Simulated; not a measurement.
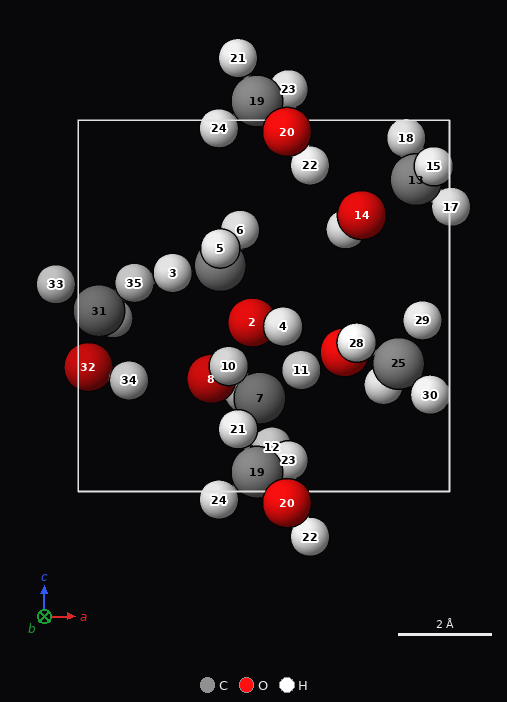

The input geometry (spheres-only view of the cell of the calculation, along the b axis; atoms are numbered from 1 in the order of the input).

CH₄O: molecular dynamics (part 1 of 2)

- system: CH₄O (disordered cell, 36 atoms in the cell)
- method: DFT r2SCAN-D3(BJ), scalar-relativistic, plane waves, PAW, no spin polarisation

It belongs to a series of runs on one base structure; here: dynamics from the start. Figures and captions count atoms from 1; the log counts them from 0 in places.

**Input**
```yaml
crystal:
  lattice:
    - [8.054832, 0.0, 0.0]
    - [0.0, 8.054832, 0.0]
    - [0.0, 0.0, 8.054832]
  atoms:
    - { symbol: C, position: [0.3823002, 0.2344631, 0.60863282] }
    - { symbol: O, position: [0.46857221, 0.24950393, 0.45532673] }
    - { symbol: H, position: [0.25419889, 0.2741046, 0.58882622] }
    - { symbol: H, position: [0.55185558, 0.16190476, 0.44454105] }
    - { symbol: H, position: [0.38223699, 0.106676, 0.65481585] }
    - { symbol: H, position: [0.43585759, 0.31476827, 0.70497418] }
    - { symbol: C, position: [0.48923185, 0.64820255, 0.25158623] }
    - { symbol: O, position: [0.35840115, 0.54088131, 0.30350813] }
    - { symbol: H, position: [0.44711938, 0.77598615, 0.26569713] }
    - { symbol: H, position: [0.40526027, 0.43498907, 0.33828079] }
    - { symbol: H, position: [0.60074568, 0.62997717, 0.32721274] }
    - { symbol: H, position: [0.52168199, 0.62924416, 0.12118714] }
    - { symbol: C, position: [0.91002734, 0.22199633, 0.84025785] }
    - { symbol: O, position: [0.76384144, 0.19205672, 0.74468355] }
    - { symbol: H, position: [0.95772222, 0.10090545, 0.8763444] }
    - { symbol: H, position: [0.72006017, 0.29672084, 0.70646657] }
    - { symbol: H, position: [1.00425402, 0.28647962, 0.76698571] }
    - { symbol: H, position: [0.88341598, 0.29376846, 0.95228297] }
    - { symbol: C, position: [0.48108452, 0.14097901, 0.05207211] }
    - { symbol: O, position: [0.56226431, 0.00917293, -0.03115431] }
    - { symbol: H, position: [0.43020465, 0.09316718, 0.16775218] }
    - { symbol: H, position: [0.62418596, 0.05929361, -0.12164336] }
    - { symbol: H, position: [0.56649263, 0.24238273, 0.08389815] }
    - { symbol: H, position: [0.37878902, 0.19322718, -0.02162768] }
    - { symbol: C, position: [0.8630709, 0.12918611, 0.34502005] }
    - { symbol: O, position: [0.71750254, 0.03267329, 0.37502717] }
    - { symbol: H, position: [0.82240875, 0.24486401, 0.28715618] }
    - { symbol: H, position: [0.749753, -0.07932755, 0.40109705] }
    - { symbol: H, position: [0.92725812, 0.15934242, 0.46106795] }
    - { symbol: H, position: [0.94777879, 0.06474819, 0.2609886] }
    - { symbol: C, position: [0.05546376, 0.71408993, 0.48727866] }
    - { symbol: O, position: [0.02729672, 0.62866909, 0.33529131] }
    - { symbol: H, position: [-0.06034847, 0.71499949, 0.55839838] }
    - { symbol: H, position: [0.1367237, 0.59113989, 0.2990999] }
    - { symbol: H, position: [0.15130994, 0.65251155, 0.56213642] }
    - { symbol: H, position: [0.094382, 0.84304123, 0.46660909] }
basis:
  ecutwfc: 500.0
kpoints:
  mp_grid: { grid: [1, 1, 1] }
hamiltonian:
  xc: r2scan
  dispersion: d3bj
scf:
  occupations: { method: fermi_dirac, width: 0.05 }
  lower_state_search: "off"
md:
  timestep: 0.5
  n_steps: 20
  ensemble: nvt_langevin
  temperature: 1500.0
  initial_velocities: maxwell_boltzmann
  seed: 128069
  friction: 0.02
```

Launched with:
```bash
dft run input.yaml --threads 1 --pin off --max-ram 3072MiB --backend cpu --events-out ev --progress --plain --runs-dir out
```

**Log**
```
Warning: md: disabling space-group detection — thermal motion breaks the input geometry's symmetry, so no spatial operation reduces the k-mesh or symmetrises the density; time reversal is kept, so that k and −k are solved as one point where they differ and the mesh holds both, and exact exchange and, on two spinor components, a DFT+U term hold to it where the run has them: on two components no moment then forms, and a state that bears one, which a typed moment (crystal.atoms[].spin; refused beside efield: under a hybrid functional) reaches, can lie lower, under hf by electronvolts; crystal.symmetry.detect: false (a key that needs symmetry detection or time reversal refuses this as the deck is read) with time_reversal: false beside it drops time reversal too
Warning: the engine holds no damping parameters fitted to this dispersion correction and functional, so the run takes those fitted to r2scan beside the three-body term, which d3bj leaves out (hamiltonian.dispersion, under Limitations)
Engine: dft, x86_64-unknown-linux-gnu
Pseudopotentials: kind: paw
Pseudopotential: C, paw, valence charge 4, recommended cutoff 500 eV (meta_gga), C.paw
Pseudopotential: O, paw, valence charge 6, recommended cutoff 500 eV (meta_gga), O.paw
Pseudopotential: H, paw, valence charge 1, recommended cutoff 500 eV (meta_gga), H.paw
Functional definition: r2SCAN
  parameter k0 = 0.174
  parameter k1 = 0.065
  parameter a1 = 4.9479
  exchange = r2scan_x(k0 = k0, k1 = k1, a1 = a1)
  correlation = r2scan_c
Crystal: 36 atoms, lattice volume = 522.600 Å³
Basis set: ecut = 500 eV, 13205 PW (Γ), exchange–correlation on 240×240×240 points (64 copies of the dense FFT grid, shifted against one another)
Bands: 78, of which v1, the nominal top of the filled ones, is band 42 counted from 1 (41 counted from 0)
Symmetry: 1 space group operations
k-points: 1
Non-local potential: C, projectors of the file, l = 0: 2, l = 1: 2, l = 2: 1
Non-local potential: O, projectors of the file, l = 0: 2, l = 1: 2, l = 2: 1
Non-local potential: H, projectors of the file, l = 0: 2, l = 1: 1
PAW form: soft (Blöchl's): semilocal exchange-correlation on the pseudo side does not see the compensation charge
PAW frozen core: C, regenerated for the run's functional (the file was generated under x = pbe(κ = 0.804, μ = 0.2195149727645171), c = pbe(β = 0.06672455060314922))
PAW frozen core: O, regenerated for the run's functional (the file was generated under x = pbe(κ = 0.804, μ = 0.2195149727645171), c = pbe(β = 0.06672455060314922))
PAW one-centre angular grid: C, 302 points (default); XC on 239 of its mesh's 2573 points in the sphere
PAW one-centre angular grid: O, 302 points (default); XC on 160 Gauss nodes
PAW one-centre angular grid: H, 302 points (default); XC on 160 Gauss nodes
Initial density: superposition of atomic densities (neutral atoms: chi_scale 0, normalization atom), corrected by the library's trained network
Initial wavefunctions: pseudopotential atomic-orbital guess
Functional: x = r2scan, c = r2scan; τ floored in thin density (d = 2e-4 eV/Å³)
SCF iter   1: F=-5305.022865 eV  HF=-5305.793341 eV  |F-HF|=7.70e-1  |Δ(HF+E_count)|=         —  Δρ=6.07e-3  dr2=2.57e-1  dr2_τ=2.10e0  ethr=1.77e-3  ⟨swp⟩=6.0  Hψ=368  notcnv=0  defer=13
preconditioner: auto → Resta (q_TF=auto, 2.012 Å⁻¹)  ε∞=1.9  [insulator: Δε(μ)=5.125 eV  Ē_g=14.499 eV  σ=0.050 eV  W_gap=1.00  n_scr=80 (ndim 8)  ℏωp=13.8 eV  f_vac=0.415  D(μ)=0.00/eV (n_scr^D=0)  ε∞_Penn≈1.9]
SCF iter   2: F=-5305.128733 eV  HF=-5305.119994 eV  |F-HF|=8.74e-3  |Δ(HF+E_count)|=   6.73e-1  Δρ=3.24e-3  dr2=4.84e-2  dr2_τ=4.91e-3  ethr=3.05e-4  ⟨swp⟩=3.0  Hψ=150  notcnv=0  defer=29
SCF iter   3: F=-5305.133607 eV  HF=-5305.124156 eV  |F-HF|=9.45e-3  |Δ(HF+E_count)|=   4.16e-3  Δρ=9.98e-4  dr2=1.01e-2  dr2_τ=6.43e-4  ethr=5.76e-5  ⟨swp⟩=4.0  Hψ=103  notcnv=0
automatic band count: iteration 3 solves 49 bands in place of 78: the levels show a gap, and the empty bands left out lie too high to hold charge; the band table lists the bands solved (type scf.n_extra_bands for more)
SCF iter   4: F=-5305.136054 eV  HF=-5305.133882 eV  |F-HF|=2.17e-3  |Δ(HF+E_count)|=   9.73e-3  Δρ=3.47e-4  dr2=7.88e-4  dr2_τ=9.64e-5  ethr=1.20e-5  ⟨swp⟩=3.0  Hψ=102  notcnv=0
SCF iter   5: F=-5305.136287 eV  HF=-5305.135810 eV  |F-HF|=4.78e-4  |Δ(HF+E_count)|=   1.93e-3  Δρ=1.62e-4  dr2=1.51e-4  dr2_τ=1.63e-5  ethr=9.38e-7  ⟨swp⟩=2.0  Hψ=98  notcnv=0
SCF iter   6: F=-5305.136344 eV  HF=-5305.136292 eV  |F-HF|=5.25e-5  |Δ(HF+E_count)|=   4.82e-4  Δρ=7.25e-5  dr2=2.45e-5  dr2_τ=3.46e-6  ethr=1.80e-7  ⟨swp⟩=2.0  Hψ=101  notcnv=0
SCF iter   7: F=-5305.136317 eV  HF=-5305.136306 eV  |F-HF|=1.11e-5  |Δ(HF+E_count)|=   1.45e-5  Δρ=1.63e-5  dr2=1.50e-6  dr2_τ=1.35e-7  ethr=2.91e-8  ⟨swp⟩=2.0  Hψ=91  notcnv=0
SCF iter   8: F=-5305.136318 eV  HF=-5305.136317 eV  |F-HF|=1.27e-6  |Δ(HF+E_count)|=   1.07e-5  Δρ=5.37e-6  dr2=2.26e-7  dr2_τ=2.52e-8  ethr=1.79e-9  ⟨swp⟩=2.0  Hψ=91  notcnv=0
SCF iter   9: F=-5305.136318 eV  HF=-5305.136318 eV  |F-HF|=1.09e-7  |Δ(HF+E_count)|=   1.30e-6  Δρ=2.21e-6  dr2=2.74e-8  dr2_τ=2.58e-9  ethr=4.29e-11  ⟨swp⟩=6.0  Hψ=212  notcnv=0
SCF 1 converged in 9 iterations: F = -5305.136318 eV  dr2 = 2.74e-8
  greatest PAW one-centre occupation: 0.870 electrons in one spin orbital (limit 2), on the O atom at site 13 (counted from 0), in its partial waves of l = 0
md step     0: t =     0.00 fs  T =  1458.3 K  F+E_penalty+E_count = -5305.13631836 eV  E_kin = 6.786150 eV  (9 SCF iters)
Initial density: handed on by an earlier stage of this run
Initial wavefunctions: those handed on with the density
iter 1 solved again at ethr=1.12e-4 eV; its pass at ethr=3.10e-3 eV (dr2=9.43e-2 eV) is discarded
SCF iter   1: F=-5304.927229 eV  HF=-5304.985481 eV  |F-HF|=5.83e-2  |Δ(HF+E_count)|=         —  Δρ=5.55e-3  dr2=1.07e-1  dr2_τ=3.77e-2  ethr=1.12e-4  ⟨swp⟩=2.0  Hψ=260  notcnv=0
automatic band count: iteration 1 solves 48 bands in place of 78: the levels show a gap, and the empty bands left out lie too high to hold charge; the band table lists the bands solved (type scf.n_extra_bands for more)
preconditioner: auto → Resta (q_TF=auto, 2.012 Å⁻¹)  ε∞=2.4  [insulator: Δε(μ)=4.945 eV  Ē_g=11.589 eV  σ=0.050 eV  W_gap=1.00  n_scr=80 (ndim 8)  ℏωp=13.8 eV  f_vac=0.427  D(μ)=0.00/eV (n_scr^D=0)  ε∞_Penn≈2.4  vacuum switching on, ρ_ref=9.7e-3 e/Å³]
SCF iter   2: F=-5304.964963 eV  HF=-5304.963864 eV  |F-HF|=1.10e-3  |Δ(HF+E_count)|=   2.16e-2  Δρ=2.26e-3  dr2=1.03e-2  dr2_τ=2.48e-3  ethr=1.12e-4  ⟨swp⟩=3.0  Hψ=102  notcnv=0
SCF iter   3: F=-5304.966311 eV  HF=-5304.965857 eV  |F-HF|=4.54e-4  |Δ(HF+E_count)|=   1.99e-3  Δρ=8.52e-4  dr2=1.51e-3  dr2_τ=2.78e-4  ethr=1.23e-5  ⟨swp⟩=2.0  Hψ=94  notcnv=0
SCF iter   4: F=-5304.966534 eV  HF=-5304.966505 eV  |F-HF|=2.86e-5  |Δ(HF+E_count)|=   6.48e-4  Δρ=2.02e-4  dr2=1.25e-4  dr2_τ=2.84e-5  ethr=1.80e-6  ⟨swp⟩=2.0  Hψ=100  notcnv=0
SCF iter   5: F=-5304.966576 eV  HF=-5304.966563 eV  |F-HF|=1.27e-5  |Δ(HF+E_count)|=   5.83e-5  Δρ=3.73e-5  dr2=6.87e-6  dr2_τ=5.06e-7  ethr=1.48e-7  ⟨swp⟩=2.0  Hψ=93  notcnv=0
SCF iter   6: F=-5304.966555 eV  HF=-5304.966555 eV  |F-HF|=1.64e-7  |Δ(HF+E_count)|=   8.15e-6  Δρ=1.58e-5  dr2=9.94e-7  dr2_τ=1.58e-7  ethr=8.18e-9  ⟨swp⟩=2.0  Hψ=90  notcnv=0
SCF iter   7: F=-5304.966556 eV  HF=-5304.966556 eV  |F-HF|=6.55e-8  |Δ(HF+E_count)|=   5.22e-7  Δρ=4.91e-6  dr2=9.60e-8  dr2_τ=1.29e-8  ethr=1.18e-9  ⟨swp⟩=2.0  Hψ=89  notcnv=0
SCF iter   8: F=-5304.966556 eV  HF=-5304.966556 eV  |F-HF|=7.49e-9  |Δ(HF+E_count)|=   9.73e-8  Δρ=1.01e-6  dr2=4.90e-9  dr2_τ=8.13e-10  ethr=4.29e-11  ⟨swp⟩=5.0  Hψ=206  notcnv=0
SCF 2 converged in 8 iterations: F = -5304.966556 eV  dr2 = 4.90e-9
  greatest PAW one-centre occupation: 0.871 electrons in one spin orbital (limit 2), on the O atom at site 31 (counted from 0), in its partial waves of l = 0
[...]
md step     1: t =     0.50 fs  T =  1411.9 K  F+E_penalty+E_count = -5304.96655570 eV  E_kin = 6.570300 eV  (8 SCF iters)
[... from here on the SCF iterations and repeated set-up lines of each step are left out, up to the last step ...]
md step     2: t =     1.00 fs  T =  1340.8 K  F+E_penalty+E_count = -5304.53815177 eV  E_kin = 6.239265 eV  (8 SCF iters)
md step     3: t =     1.50 fs  T =  1209.9 K  F+E_penalty+E_count = -5303.98044269 eV  E_kin = 5.630178 eV  (8 SCF iters)
md step     4: t =     2.00 fs  T =  1063.1 K  F+E_penalty+E_count = -5303.43837420 eV  E_kin = 4.947110 eV  (8 SCF iters)
md step     5: t =     2.50 fs  T =   972.9 K  F+E_penalty+E_count = -5303.04464340 eV  E_kin = 4.527230 eV  (6 SCF iters)
md step     6: t =     3.00 fs  T =   963.5 K  F+E_penalty+E_count = -5302.81197463 eV  E_kin = 4.483434 eV  (6 SCF iters)
md step     7: t =     3.50 fs  T =   959.3 K  F+E_penalty+E_count = -5302.68706931 eV  E_kin = 4.463810 eV  (6 SCF iters)
md step     8: t =     4.00 fs  T =   895.2 K  F+E_penalty+E_count = -5302.57531734 eV  E_kin = 4.165848 eV  (6 SCF iters)
md step     9: t =     4.50 fs  T =   861.5 K  F+E_penalty+E_count = -5302.44954695 eV  E_kin = 4.008776 eV  (6 SCF iters)
md step    10: t =     5.00 fs  T =   884.7 K  F+E_penalty+E_count = -5302.32213917 eV  E_kin = 4.116817 eV  (8 SCF iters)
md step    11: t =     5.50 fs  T =   840.3 K  F+E_penalty+E_count = -5302.17625551 eV  E_kin = 3.910406 eV  (6 SCF iters)
md step    12: t =     6.00 fs  T =   843.9 K  F+E_penalty+E_count = -5302.05554601 eV  E_kin = 3.926784 eV  (6 SCF iters)
md step    13: t =     6.50 fs  T =   828.4 K  F+E_penalty+E_count = -5301.99996671 eV  E_kin = 3.854892 eV  (6 SCF iters)
md step    14: t =     7.00 fs  T =   840.4 K  F+E_penalty+E_count = -5302.00301210 eV  E_kin = 3.910457 eV  (6 SCF iters)
md step    15: t =     7.50 fs  T =   841.4 K  F+E_penalty+E_count = -5302.05280992 eV  E_kin = 3.915234 eV  (6 SCF iters)
md step    16: t =     8.00 fs  T =   920.2 K  F+E_penalty+E_count = -5302.15603333 eV  E_kin = 4.281951 eV  (6 SCF iters)
md step    17: t =     8.50 fs  T =   948.9 K  F+E_penalty+E_count = -5302.27694911 eV  E_kin = 4.415546 eV  (6 SCF iters)
md step    18: t =     9.00 fs  T =   946.2 K  F+E_penalty+E_count = -5302.39320228 eV  E_kin = 4.403200 eV  (6 SCF iters)
md step    19: t =     9.50 fs  T =   964.8 K  F+E_penalty+E_count = -5302.52061700 eV  E_kin = 4.489397 eV  (6 SCF iters)
automatic band count: iteration 1 solves 48 bands in place of 78: the levels show a gap, and the empty bands left out lie too high to hold charge; the band table lists the bands solved (type scf.n_extra_bands for more)
preconditioner: auto → Resta (q_TF=auto, 2.012 Å⁻¹)  ε∞=2.4  [insulator: Δε(μ)=4.918 eV  Ē_g=11.551 eV  σ=0.050 eV  W_gap=1.00  n_scr=80 (ndim 8)  ℏωp=13.8 eV  f_vac=0.426  D(μ)=0.00/eV (n_scr^D=0)  ε∞_Penn≈2.4  vacuum switching on, ρ_ref=9.7e-3 e/Å³]
md step    20: t =    10.00 fs  T =  1004.4 K  F+E_penalty+E_count = -5302.67122404 eV  E_kin = 4.673620 eV  (8 SCF iters)
```

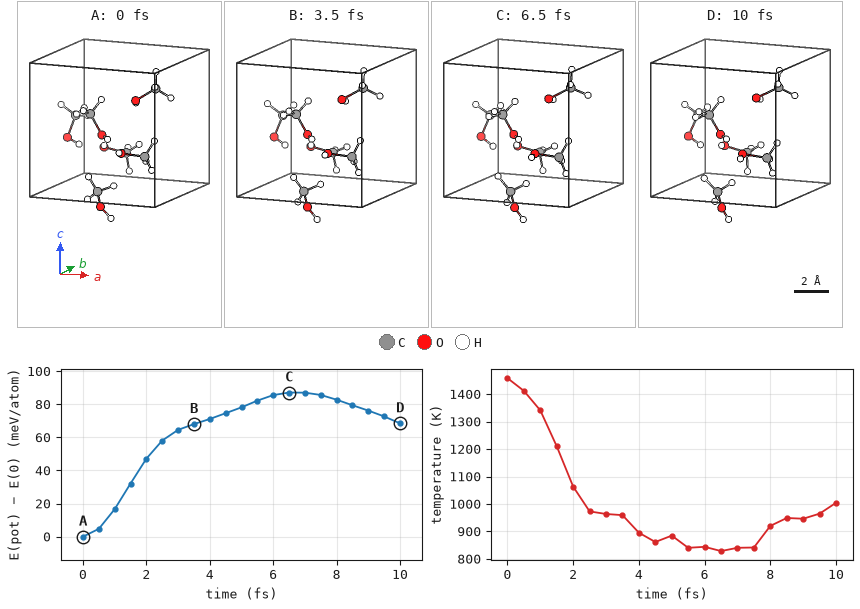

Frames of the molecular dynamics (ball-and-stick, simulation cell, seen slightly off an axis) above the curves, on which the letters mark them. The trajectory kept here has 21 frames over 10 fs. The temperature starts at 1458 K, ranges from 828 to 1458 K and averages 897 K over the second half. The potential energy ends 68.5 meV/atom above its first value. With the common drift removed, the root-mean-square displacement is 0.23 Å, and H21 has moved furthest (0.44 Å).

```
preconditioner: auto → Resta (q_TF=auto, 2.012 Å⁻¹)  ε∞=1.9  [insulator: Δε(μ)=4.939 eV  Ē_g=14.577 eV  σ=0.050 eV  W_gap=1.00  n_scr=80 (ndim 8)  ℏωp=13.8 eV  f_vac=0.426  D(μ)=0.00/eV (n_scr^D=0)  ε∞_Penn≈1.9  vacuum switching on, ρ_ref=1.5e-2 e/Å³]
Free energy (F): -5302.671224 eV
Harris-Foulkes:  -5302.671224 eV  (|F-HF|=3.14e-9)
Internal energy: -5302.671224 eV  (E = F + TS)
E sigma→0 (E₀):  -5302.671224 eV
[...]
Fermi energy:    -0.765323 eV
--- Per-component energies (eV) ---
  E_band       = -901.381292
  E_kinetic    = 1945.269789
  E_local      = -7802.338637  (includes V_loc(G=0)·N_el)
  E_nonlocal   = 488.859864
  E_hartree    = 3000.435571
  E_xc         = -937.072128
  E_vxc        = -1336.222220  (∫ρ·V_xc dr)
  E_paw        = -1582.164320  (= ΣΔE_a)
  E_vpaw       = -284.443285  (= ΣTr[D̂ρ^β])
  E_aug_tail   = -0.005689  (compensation charges beyond the density's cutoff)
  E_vtau       = 86.627994  (kinetic-family band-sum trace: ∫τ·v_τ [+ j·A + Jᵃ·Aᵃ] dr)
  E_ewald      = -414.851897
  E_disp       = -0.463490  (pairwise vdW)
  E_core_change = -0.340288  (= ΣΔE_core)
  E_smearing   = -0.000000  (= −TS)
  E_closure    = 0.000000  (closes the sum)
  Σ components = -5302.671224   (vs F -5302.671224, Δ=0.00e0)
--- Forces (eV/Å), atoms counted from 1 ---
  atom   1  C     -2.26580503    -0.81053475     3.07130415
  atom   2  O      3.08565851    -1.12648547    -3.14323527
  atom   3  H      0.51264334     0.32045494     1.07318026
  atom   4  H     -0.70937350     0.99990023     0.04446041
  atom   5  H      0.57661674     1.20680965    -0.36773278
  atom   6  H     -1.06990339    -0.61111630    -0.85678230
  atom   7  C      0.95960518     2.73225933    -1.52771123
  atom   8  O      0.39422992    -2.74920509     1.22264404
  atom   9  H      0.63831120    -0.40154519    -0.01839169
  atom  10  H     -0.71229885     0.85867032    -0.01356148
  atom  11  H     -1.44116078    -0.43110023    -0.40933770
  atom  12  H      0.51687081    -0.16481427     0.71395278
  atom  13  C     -1.42806260    -1.37591692     1.69995472
  atom  14  O      2.43867446     3.34330853    -0.25124077
  atom  15  H     -0.13084581    -0.34810840    -0.13180158
  atom  16  H     -0.52261936    -1.86815332    -0.05790559
  atom  17  H     -0.30173203     0.37544572    -1.24510036
  atom  18  H     -0.03492086     0.09900587    -0.27629796
  atom  19  C     -0.24446468    -1.36903194     1.84362635
  atom  20  O     -0.60964871    -0.41806288     1.41796113
  atom  21  H      0.83266739    -0.75821914    -1.14289017
  atom  22  H      0.79037650    -0.26802596    -0.64660799
  atom  23  H      1.69413089     0.60392649     1.03452061
  atom  24  H     -2.46561425     2.01928254    -2.24382643
  atom  25  C     -2.64274589     0.82134169     3.58657433
  atom  26  O      1.12729940     2.31334076    -0.28494519
  atom  27  H     -0.97641522     1.13710586    -0.14631245
  atom  28  H      0.19403668    -1.50775918    -0.13984264
  atom  29  H      0.09236015    -0.70723000    -0.37468700
  atom  30  H      1.99548801    -1.95607922    -2.56599502
  atom  31  C     -0.13329035    -0.14937541    -2.76952995
  atom  32  O      0.33575952     0.05588398     0.34969732
  atom  33  H     -3.03523466    -0.04984221     2.21120450
  atom  34  H      0.14197344    -0.14387321    -0.13026254
  atom  35  H      1.97859007    -1.49628767     0.98883356
  atom  36  H      0.41884932     1.82400484    -0.51396037
  max |Σ_I F_I| component: 4.43e-5 eV/Å
--- MD trajectory: 20 steps, t = 0.0 → 10.0 fs ---
  final state: T = 1004.4 K   F+E_penalty+E_count = -5302.67122404 eV   E_kin = 4.673620 eV
```

The r2SCAN-D3(BJ) dynamics run behind this (36 atoms in its input) took 13 min of wall time on one thread of Intel Xeon Platinum 8259CL (Skylake/Cascade Lake), with a peak memory of 1.5 GiB. The host was shared, and the program was a development build.
